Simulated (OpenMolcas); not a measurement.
**CH2Cl2 (dichloromethane) at CCSD[T]/pc-1 (electric field 0.005 a.u., field axis y)**

What is the vertical singlet–triplet gap of CH2Cl2 (dichloromethane) at CCSD[T]/pc-1 (electric field 0.005 a.u., field axis y)? 

The calculation is run with OpenMolcas 26.06.

6 further runs of the same task are left out: 1 that didn't finish, 5 set aside as unsound or not needed.

## 1. Starting point

CH2Cl2 has 5 atoms, charge 0, and is taken as a singlet. SMILES: `ClCCl`. Geometry: relaxed at GFN2-xTB.

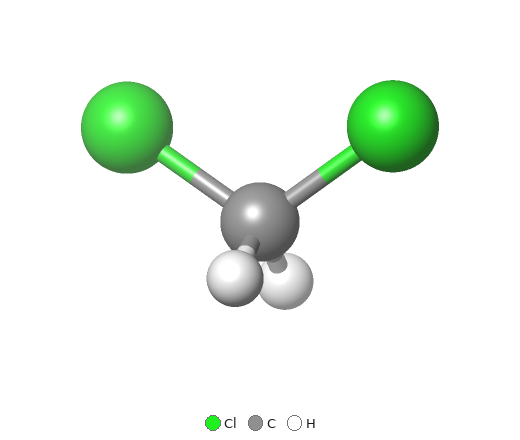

The structure, seen from a chosen angle (chlorine green, carbon grey, hydrogen white).

## 2. A single-point energy at CCSD[T]/pc-1 (electric field 0.005 a.u., field axis y)

run.input reads:

```
* CH2Cl2 CCSD[T]
>>> EXPORT MOLCAS_PRINT=2
&GATEWAY
COORD
5
bohr
Cl     3.09187540    -0.61688220     0.48354312
C     -0.20686832    -0.16829901     0.12729195
Cl    -0.86689296     2.43608374    -1.86687934
H     -1.00353906    -1.86194715    -0.72556035
H     -1.01455616     0.21106351     1.98160461
BASIS = pc-1
GROUP = NoSym
&SEWARD
&FFPT
DIPOLE
Y -0.005
&SCF
PRORBITALS = 1 2
&RASSCF
FILEORB = $Project.ScfOrb
SPIN = 1
NACTEL = 0 0 0
INACTIVE = 21
RAS2 = 0
OUTORBITALS = Canonical
ORBLISTING = Nothing
&MOTRA
JOBIPH
FROZEN = 11
&CCSDT
CCT
TRIPLES = 1
ITERATIONS = 50
EXTRAPOLATION = 5 4
```

Run with:

```
$ export MOLCAS_MEM=1860
$ pymolcas run.input > run.log
```

Output:

```text
--- Start Module: gateway ---
[...]
--- Stop Module: gateway /rc=_RC_ALL_IS_WELL_ ---
[...]
      Basis functions           60
[...]
       Convergence after  11 Iterations
[...]
::    Total SCF energy                               -957.9778178929
[...]
      Total spin, S                                     0.0000000000
[...]
      Number of active orbitals                  0
[...]
      Spin quantum number                      0.0
[...]
      Active orbitals                            0
[...]
      Number of CSFs                             1
[...]
      Number of root(s) required                 1
[...]
      Convergence after  4 iterations
[...]
      Natural orbitals and occupation numbers for root  1
      ************************************************************************************************************************
      *                                                    Final results                                                     *
      ************************************************************************************************************************
[...]
::    RASSCF root number  1 Total energy:   -957.97781789
[...]
      Total electronic charge=   42.000000
      Total            charge=   -0.000000
[...]
      Dipole Moment (debye):
      Origin of the operator (angstrom)=    0.4620    0.3778   -0.2873
                   X= -1.5428E+00               Y= -8.3609E-01               Z=  8.2119E-01           Total=  1.9374E+00
      Quadrupole Moment (debye*angstrom):
[...]
--- Start Module: motra ---
[...]
      *** WARNING: Default frozen orbitals is overwritten by user input.
      *** Default values:  11
[...]
--- Stop Module: motra /rc=_RC_ALL_IS_WELL_ ---
--- Start Module: ccsdt ---
[...]
      Convergence after                    12  Iterations
      Total energy (diff) :    -958.42598453      -0.00000008
[...]
       CCSD     =      -958.4259845250244
[...]
--- Stop Module: ccsdt /rc=_RC_ALL_IS_WELL_ ---
[...]
```

Run time: 7.5 s. Hardware: 1 thread of Intel Xeon Platinum 8488C (Sapphire Rapids), shared host; peak memory 0.4 GiB.

## 3. The triplet

run.input reads:

```
&GATEWAY
 Coord
 5
 bohr
 Cl     3.09187540    -0.61688220     0.48354312
 C     -0.20686832    -0.16829901     0.12729195
 Cl    -0.86689296     2.43608374    -1.86687934
 H     -1.00353906    -1.86194715    -0.72556035
 H     -1.01455616     0.21106351     1.98160461
 Basis = pc-1
 Group = NoSym

&SEWARD

&FFPT
 Dipole
 Y -0.005

&SCF
 UHF
 Spin = 3
 PrOrbitals = 1 2

&RASSCF
 FileOrb = $Project.UnaOrb
 Spin = 3
 Nactel = 2 0 0
 Inactive = 20
 Ras2 = 2
 OutOrbitals = Canonical
 OrbListing = Nothing

&MOTRA
 JobIph
 Frozen = 11

&CCSDT
 CCT
 Triples = 1
 Iterations = 50
 Extrapolation = 5 4
```

Run with:

```
$ export MOLCAS_MEM=1860
$ pymolcas run.input > run.log
```

Output:

```text
--- Start Module: gateway ---
[...]
--- Stop Module: gateway /rc=_RC_ALL_IS_WELL_ ---
[...]
      Basis functions           60
[...]
       Convergence after  43 Iterations
[...]
::    Total SCF energy                               -957.7289913588
[...]
      Total spin, S                                     1.0047241164
[...]
      Number of active orbitals                  2
[...]
      Spin quantum number                      1.0
[...]
      Active orbitals                            2
[...]
      Number of CSFs                             1
[...]
      Number of root(s) required                 1
[...]
      Convergence after 10 iterations
[...]
      printout of CI-coefficients larger than  0.05 for root  1
      energy=    -957.721343
      conf/sym  11     Coeff  Weight
             1  uu   1.00000 1.00000
      Natural orbitals and occupation numbers for root  1
      sym 1:   1.000000   1.000000
      ************************************************************************************************************************
      *                                                    Final results                                                     *
[...]
::    RASSCF root number  1 Total energy:   -957.72134290
[...]
      Total electronic charge=   42.000000
      Total            charge=   -0.000000
[...]
      Dipole Moment (debye):
      Origin of the operator (angstrom)=    0.4620    0.3778   -0.2873
                   X=  8.2050E-01               Y= -1.5897E+00               Z=  1.4441E+00           Total=  2.2991E+00
      Quadrupole Moment (debye*angstrom):
[...]
--- Start Module: motra ---
[...]
      *** WARNING: Default frozen orbitals is overwritten by user input.
      *** Default values:  11
[...]
--- Stop Module: motra /rc=_RC_ALL_IS_WELL_ ---
--- Start Module: ccsdt ---
[...]
      Convergence after                    16  Iterations
      Total energy (diff) :    -958.16408036      -0.00000004
[...]
       CCSD     =      -958.1640803642272
[...]
--- Stop Module: ccsdt /rc=_RC_ALL_IS_WELL_ ---
[...]
```

It took 12 s on 1 thread of Intel Xeon Platinum 8488C (Sapphire Rapids), shared host; peak memory 0.4 GiB.

## 4. Outcome

At CCSD[T]/pc-1 (electric field 0.005 a.u., field axis y), 11 core orbitals frozen:

```
                                             quantity          value
                                singlet: total energy  -958.43748 Eh
          singlet: dipole moment (mean-field density)         1.94 D
       singlet: HOMO–LUMO gap (Hartree–Fock orbitals)       15.67 eV
singlet: correlation energy (11 core orbitals frozen)     -459.7 mEh
                                triplet: total energy  -958.17616 Eh
     vertical energy of the triplet above the singlet       7.111 eV
```

What this shows: At this shape the triplet lies 7.11 eV (164 kcal/mol) above the singlet.
